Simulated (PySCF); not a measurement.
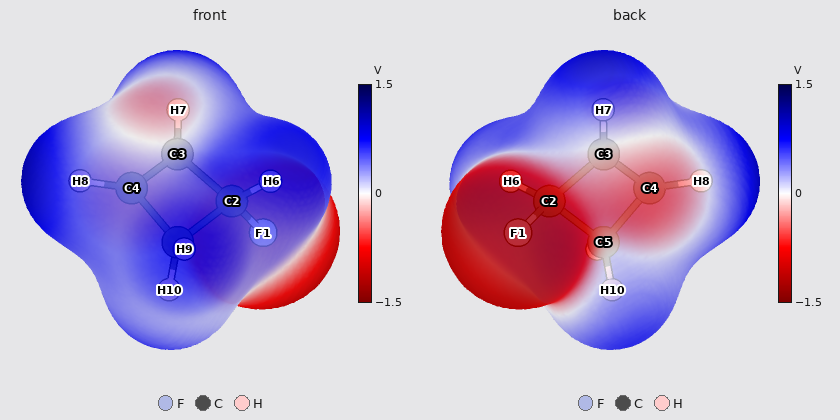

*C$_{4}$H$_{5}$F (SMILES F[C@H]1C=CC1). The molecular electrostatic potential painted on the density surface at 0.002 e/bohr³, seen from the front and from behind; the colour scale runs from red (negative) to blue (positive).*

Geometry: GFN2-xTB.

Theory: PBE0/pcSseg-1, SCF density, gas phase, non-relativistic (PySCF 2.14.0).

Input file:

```
{"job": {"kind": "nmr", "xc": "PBE0", "basis": "pcSseg-1"}, "charge": 0, "multiplicity": 1}
F     -1.771698     0.848162     0.626502
C     -0.805769     0.413909    -0.247581
C      0.572174     0.993545    -0.064389
C      1.124100    -0.190904     0.183554
C     -0.170431    -0.955230     0.106887
H     -1.233979     0.494308    -1.251404
H      0.928964     2.003572    -0.131646
H      2.128538    -0.526499     0.362840
H     -0.240030    -1.722046    -0.663202
H     -0.522986    -1.354163     1.055912
```

Launched as:

```sh
OMP_NUM_THREADS=1 python probes_run.py task.json out
```

Question: Which sites attract a positive test charge, and which a negative one?

Answer: A positive charge is drawn to the negative regions and a negative charge to the positive ones. The most negative region (about −1.1 V) lies over F1, the most positive (about +1.0 V) over H8.

Cost: the PBE0/pcSseg-1 NMR shielding run behind this (10 atoms in its input) took 16 s of wall time on one thread of Arm Neoverse N1, with a peak memory of 0.5 GiB. The host was shared with other jobs, which can slow a run.
